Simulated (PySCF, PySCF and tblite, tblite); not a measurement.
# C4H10S2: a path driven as rotation about a bond, and NMR exchange, part 2 of 2

PySCF and tblite. Atoms count from 0.

## 7. Shieldings, saddle of leg 1: CAM-B3LYP/pcSseg-1

Job settings and geometry (Å):

```
{"job": {"kind": "nmr", "xc": "CAM-B3LYP", "basis": "pcSseg-1", "pop": false}, "charge": 0, "multiplicity": 1}
C     -1.465993    -0.910471     0.820904
C     -0.369801    -0.308590    -0.054923
C     -0.908777     0.871046    -0.861616
C      0.829106     0.125475     0.797386
S      2.371094    -0.775326     0.395628
S      2.723964    -0.194281    -1.525032
H     -1.087206    -1.765939     1.375758
H     -1.835897    -0.171262     1.528868
H     -2.298550    -1.243322     0.205742
H     -0.037158    -1.078187    -0.760584
H     -0.139292     1.272051    -1.517752
H     -1.747134     0.552998    -1.476512
H     -1.250711     1.662456    -0.197151
H      1.039811     1.189374     0.692073
H      0.677164    -0.097237     1.852621
H      3.499380     0.871214    -1.275410
```

The program printed:

```text
coarse grid: 13792 points
cycle   1  E = -954.6193404019  dE =  5.969e-01  |g| = 3.108e-01  |ddm| = 3.455e+00
cycle   2  E = -954.6375900138  dE = -1.825e-02  |g| = 2.184e-01  |ddm| = 5.113e-01
cycle   3  E = -954.6493426073  dE = -1.175e-02  |g| = 3.532e-02  |ddm| = 1.951e-01
cycle   4  E = -954.6496626614  dE = -3.201e-04  |g| = 1.081e-02  |ddm| = 4.462e-02
cycle   5  E = -954.6496936425  dE = -3.098e-05  |g| = 2.934e-03  |ddm| = 1.443e-02
cycle   6  E = -954.6496957090  dE = -2.067e-06  |g| = 7.649e-04  |ddm| = 3.724e-03
final grid: 122048 points
cycle   7  E = -954.6987212732  dE = -2.649e-05  |g| = 3.986e-03  |ddm| = 1.492e-02
cycle   8  E = -954.6987219634  dE = -6.902e-07  |g| = 3.621e-03  |ddm| = 6.043e-03
cycle   9  E = -954.6987252334  dE = -3.270e-06  |g| = 2.860e-04  |ddm| = 3.020e-03
cycle  10  E = -954.6987252497  dE = -1.629e-08  |g| = 1.486e-04  |ddm| = 4.479e-04
cycle  11  E = -954.6987252550  dE = -5.342e-09  |g| = 2.384e-05  |ddm| = 1.547e-04
cycle  12  E = -954.6987252552  dE = -1.546e-10  |g| = 5.451e-06  |ddm| = 3.420e-05
converged SCF energy = -954.6987252552

GIAO shielding tensors (ppm)
atom      isotropic    diamagn.    paramagn.     s11        s22        s33       span
  0 C      159.122     245.761     -86.639    138.181    155.905    183.280     45.099
  1 C      146.446     244.440     -97.995    117.662    154.594    167.082     49.420
  2 C      155.581     246.566     -90.985    134.549    149.715    182.479     47.930
  3 C      131.525     248.764    -117.239    120.267    129.111    145.196     24.928
  4 S      445.503    1054.981    -609.477    269.910    434.053    632.547    362.636
  5 S      556.437    1055.564    -499.127    420.295    464.658    784.359    364.064
  6 H       30.400      29.954       0.446     25.825     28.977     36.399     10.574
  7 H       30.980      30.481       0.499     27.626     28.905     36.410      8.784
  8 H       30.736      29.697       1.038     26.299     28.079     37.830     11.530
  9 H       29.947      32.075      -2.128     26.193     29.826     33.823      7.630
 10 H       30.090      30.523      -0.433     24.976     30.403     34.890      9.914
 11 H       30.648      30.286       0.362     26.514     27.837     37.594     11.079
 12 H       30.946      31.020      -0.074     27.981     28.589     36.269      8.287
 13 H       29.504      31.987      -2.482     24.675     30.845     32.994      8.320
 14 H       29.938      31.658      -1.720     24.662     30.097     35.054     10.391
 15 H       28.584      29.667      -1.083     20.332     26.008     39.413     19.081
```

Wall time 24 s (1 thread of Arm Neoverse V1, shared host); peak memory 0.88 GiB.

This run: HOMO -8.23 eV, LUMO 0.78 eV; dipole 1.85 D.

## 8. Shieldings, end: CAM-B3LYP/pcSseg-1

Job settings and geometry (Å):

```
{"job": {"kind": "nmr", "xc": "CAM-B3LYP", "basis": "pcSseg-1", "pop": false}, "charge": 0, "multiplicity": 1}
C     -1.590054    -0.498812     0.994472
C     -0.479320    -0.568771    -0.052636
C     -0.756684     0.406212    -1.192597
C      0.858789    -0.277624     0.618066
S      2.301577    -0.611980    -0.464893
S      2.657788     1.186938    -1.354428
H     -1.413838    -1.213278     1.795625
H     -1.641966     0.498696     1.426289
H     -2.550089    -0.725137     0.537558
H     -0.440220    -1.585430    -0.459404
H      0.008249     0.333954    -1.962251
H     -1.717360     0.185151    -1.650992
H     -0.777911     1.429801    -0.822933
H      0.925662     0.759417     0.945146
H      1.010369    -0.934084     1.475066
H      3.587959     1.648455    -0.505742
```

The program printed:

```text
coarse grid: 13792 points
cycle   1  E = -954.6232349048  dE =  6.011e-01  |g| = 3.110e-01  |ddm| = 3.464e+00
cycle   2  E = -954.6412955853  dE = -1.806e-02  |g| = 2.192e-01  |ddm| = 5.156e-01
cycle   3  E = -954.6531594952  dE = -1.186e-02  |g| = 3.590e-02  |ddm| = 2.023e-01
cycle   4  E = -954.6534883420  dE = -3.288e-04  |g| = 1.117e-02  |ddm| = 4.818e-02
cycle   5  E = -954.6535212153  dE = -3.287e-05  |g| = 2.948e-03  |ddm| = 1.477e-02
cycle   6  E = -954.6535232608  dE = -2.046e-06  |g| = 8.109e-04  |ddm| = 3.910e-03
final grid: 122048 points
cycle   7  E = -954.7021322852  dE = -2.673e-05  |g| = 3.917e-03  |ddm| = 1.447e-02
cycle   8  E = -954.7021329892  dE = -7.041e-07  |g| = 3.555e-03  |ddm| = 5.996e-03
cycle   9  E = -954.7021361230  dE = -3.134e-06  |g| = 2.671e-04  |ddm| = 2.966e-03
cycle  10  E = -954.7021361373  dE = -1.430e-08  |g| = 1.441e-04  |ddm| = 4.399e-04
cycle  11  E = -954.7021361423  dE = -5.045e-09  |g| = 2.504e-05  |ddm| = 1.649e-04
cycle  12  E = -954.7021361425  dE = -1.842e-10  |g| = 5.958e-06  |ddm| = 4.014e-05
converged SCF energy = -954.7021361425

GIAO shielding tensors (ppm)
atom      isotropic    diamagn.    paramagn.     s11        s22        s33       span
  0 C      159.927     246.118     -86.191    141.695    151.311    186.775     45.081
  1 C      147.241     244.743     -97.502    133.350    147.229    161.143     27.793
  2 C      161.914     246.432     -84.518    149.812    157.098    178.832     29.020
  3 C      124.896     249.252    -124.356     97.474    122.191    155.025     57.551
  4 S      489.430    1055.159    -565.729    309.719    481.015    677.555    367.836
  5 S      514.198    1055.334    -541.136    329.523    442.988    770.083    440.560
  6 H       30.748      29.986       0.762     26.238     28.450     37.557     11.319
  7 H       31.068      30.526       0.541     27.583     29.283     36.337      8.753
  8 H       30.590      29.551       1.040     26.036     28.123     37.611     11.576
  9 H       30.246      31.757      -1.511     26.441     29.425     34.872      8.431
 10 H       30.078      30.324      -0.246     24.635     30.856     34.745     10.110
 11 H       30.734      30.092       0.642     26.278     28.369     37.555     11.277
 12 H       31.175      30.809       0.366     28.046     29.530     35.951      7.905
 13 H       30.031      31.879      -1.848     25.499     31.238     33.356      7.857
 14 H       28.935      31.609      -2.674     22.839     29.752     34.215     11.376
 15 H       28.091      29.486      -1.395     19.686     25.632     38.956     19.270
```

Wall time 26 s (1 thread of Arm Neoverse V1, shared host); peak memory 0.88 GiB.

Key values: HOMO -8.24 eV, LUMO 0.71 eV; dipole 1.86 D.

## 9. Kinetics and line shapes

Job settings and geometry (Å):

```
{"job": {"smiles": "CC(C)CSS", "charge": 0, "mult": 1, "motion": "rotation", "what": "single bond", "atoms": [1, 3], "drives": [{"terms": [["t", [0, 1, 3, 4], 0.1111111111111111], ["t", [0, 1, 3, 13], 0.1111111111111111], ["t", [0, 1, 3, 14], 0.1111111111111111], ["t", [2, 1, 3, 4], 0.1111111111111111], ["t", [2, 1, 3, 13], 0.1111111111111111], ["t", [2, 1, 3, 14], 0.1111111111111111], ["t", [9, 1, 3, 4], 0.1111111111111111], ["t", [9, 1, 3, 13], 0.1111111111111111], ["t", [9, 1, 3, 14], 0.1111111111111111]], "by": 120, "n": 8}], "study": "path", "level": {"kind": "nmr", "xc": "CAM-B3LYP", "basis": "pcSseg-1"}, "fields": [80, 100, 600], "first": 1, "seed": 127, "kind": "path"}, "charge": 0, "multiplicity": 1}
C     -1.110668    -1.113339     0.531242
C     -0.369231    -0.041708    -0.261263
C     -1.307780     1.103485    -0.635711
C      0.806020     0.507313     0.537697
S      2.101080    -0.744412     0.864233
S      2.798182    -1.147565    -1.006626
H     -0.434020    -1.915936     0.815862
H     -1.539606    -0.686999     1.436158
H     -1.913845    -1.537607    -0.065870
H      0.021158    -0.489519    -1.183259
H     -0.789124     1.852648    -1.229965
H     -2.145091     0.725061    -1.216439
H     -1.698434     1.582288     0.259887
H      1.281751     1.344176     0.025449
H      0.493135     0.826721     1.531517
H      3.798876    -0.255663    -1.047571
```

The program printed:

```text
stationary points (kcal/mol above the start)
  n  kind          group   xTB      DFT    lowest mode
  0  minimum      C1       0.00     0.00      45.4
  1  saddle       C1       2.26     3.27     -55.1
  2  minimum      C1       0.93     1.09      48.5

GFN2-xTB energies: T/K, barrier G, reaction G (kcal/mol), k forward, k back (1/s)
 150.00     2.46     0.96   8.16e+08   2.08e+10
 200.00     2.58     0.98   6.37e+09   7.41e+10
 250.00     2.71     0.99   2.22e+10   1.62e+11
 298.15     2.85     1.00   5.02e+10    2.7e+11
 350.00     3.02     1.01   9.49e+10   4.05e+11
 400.00     3.19     1.02   1.51e+11   5.45e+11
 500.00     3.55     1.05   2.92e+11   8.37e+11

CAM-B3LYP/pcSseg-1 + D3(BJ) energies: T/K, barrier G, reaction G (kcal/mol), k forward, k back (1/s)
 150.00     3.47     1.12   2.75e+07   1.19e+09
 200.00     3.59     1.13      5e+08   8.67e+09
 250.00     3.72     1.14    2.9e+09    2.9e+10
 298.15     3.87     1.16   9.12e+09   6.41e+10
 350.00     4.03     1.17   2.22e+10   1.19e+11
 400.00     4.20     1.18   4.23e+10   1.87e+11
 500.00     4.56     1.20   1.06e+11   3.55e+11
```

Barriers by level (kcal/mol; entropies in cal/(mol K)). Zero-point and thermal terms come from xTB in every row. ΔG‡ leaves symmetry out; the rate counts one path; effective ΔG‡, where given, is the barrier that would give that rate by Eyring's equation alone:

| level | ΔE‡ | with zero-point | ΔH‡ | ΔS‡ | ΔG‡ (298 K) | ΔE of reaction | k at 298 K (1/s) | effective ΔG‡ |
| --- | --- | --- | --- | --- | --- | --- | --- | --- |
| GFN2-xTB | 2.26 | 2.27 | 1.73 | -3.8 | 2.85 | 0.93 | 5e+10 | 2.85 |
| CAM-B3LYP/pcSseg-1 + D3(BJ) | 3.27 | 3.28 | 2.74 | -3.8 | 3.87 | 1.09 | 9.1e+09 | 3.87 |

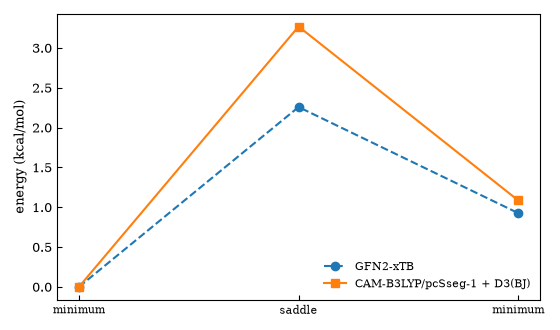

The xTB stationary points, at both levels.

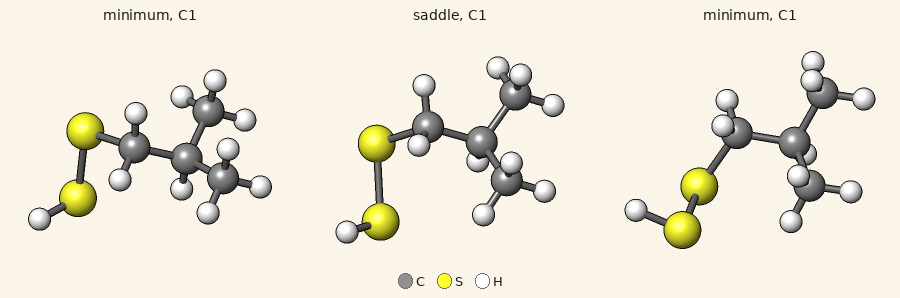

The stationary points in order.

Sites that the driver pairs across this motion, and where their lines would merge (no couplings; faster rotations or exchange between molecules can average them sooner):

| nucleus | sites: shielding (ppm) | proton frequency (MHz) | spread (Hz) | coalescence (K) | lines at 298 K |
| --- | --- | --- | --- | --- | --- |
| 13C | C1: 156.0; C1 (end): 147.2 | 600 | 1318 | not given | – |
| 1H | H14: 30.07; H14 (end): 28.94 | 600 | 680 | not given | – |
| 13C | C3: 128.9; C3 (end): 124.9 | 600 | 612 | not given | – |
| 13C | C0: 163.4; C0 (end): 159.9 | 600 | 526 | not given | – |
| 1H | H13: 29.37; H13 (end): 30.03 | 600 | 399 | not given | – |
| 1H | H15: 28.68; H15 (end): 28.09 | 600 | 355 | not given | – |
| 1H | H9: 29.82; H9 (end): 30.25 | 600 | 257 | not given | – |
| 13C | C2: 160.4; C2 (end): 161.9 | 600 | 233 | not given | – |

A dash: the driver gave no coalescence for this row (it judged the minor form too scarce).

Rows that set an atom against itself at the end compare its shielding in the two forms.

## 10. Summary of results

The summary covers parts 1 to 2.

| quantity | value |
| --- | --- |
| barrier (CAM-B3LYP/pcSseg-1 + D3(BJ)) | ΔE‡ 3.3, ΔG‡(298 K) 3.9 kcal/mol |
| barrier (GFN2-xTB) | ΔE‡ 2.3 kcal/mol |
| rate at 298 K | 9.1e+09 s⁻¹ |
| end of the path | 1.1 kcal/mol from the start |

In words: DFT puts the top 3.3 kcal/mol above the start (xTB: 2.3); the rate from the DFT barrier is 9.1e+09 s⁻¹ at 298 K. An error of 1.4 kcal/mol changes that rate tenfold.
